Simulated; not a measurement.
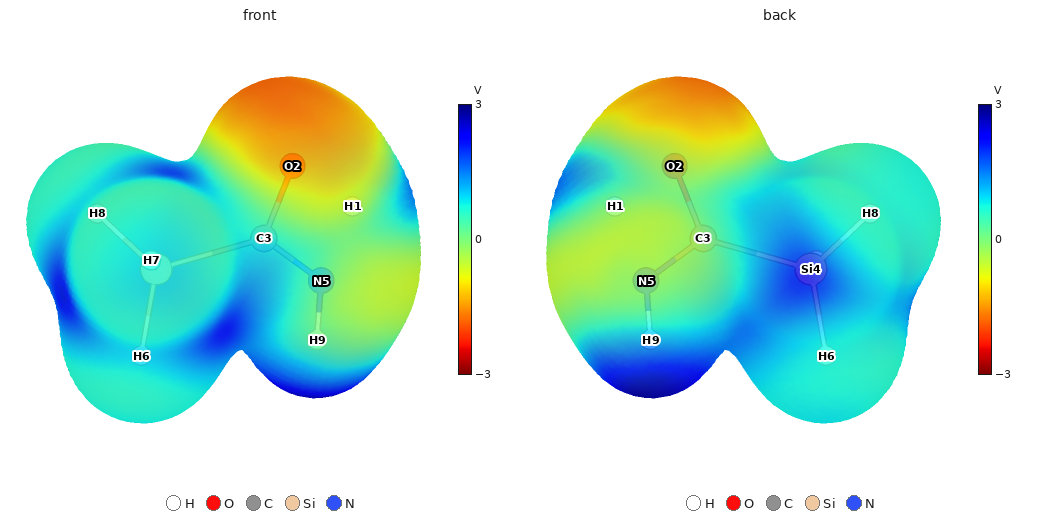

H···CH₄NOSi. The electrostatic potential painted on the density surface at 0.004 e/bohr³, seen from the front and from behind; red is negative and blue positive.

A transition-state structure; geometry: PBE0-D4/def2-TZVP.

Method: RKS PBE0-D4/def2-TZVPP.

```
atom    x (Å)    y (Å)    z (Å)
   H  -1.1165  -1.6099  -0.9667
   O  -0.0742  -1.7930  -0.1765
   C  -0.2436  -0.5198  -0.2237
  Si   0.8789   0.6819   0.7225
   N  -1.2667  -0.2969  -0.9965
   H   0.4426   2.0720   0.4421
   H   0.7536   0.3826   2.1677
   H   2.2699   0.4722   0.2597
   H  -1.6439   0.6109  -1.2286
```

**Describe the electrostatic potential map.**

The most negative region (about −1.8 V) lies over O2, the most positive (about +2.8 V) over H9. O2 is a likely acceptor of a hydrogen bond.

The PBE0-D4/def2-TZVPP run behind this (9 atoms in its input) needed 1.7 s of wall time on 4 threads of Intel Xeon Platinum 8175M. The host was shared, so the time is rough. The program was a development build.
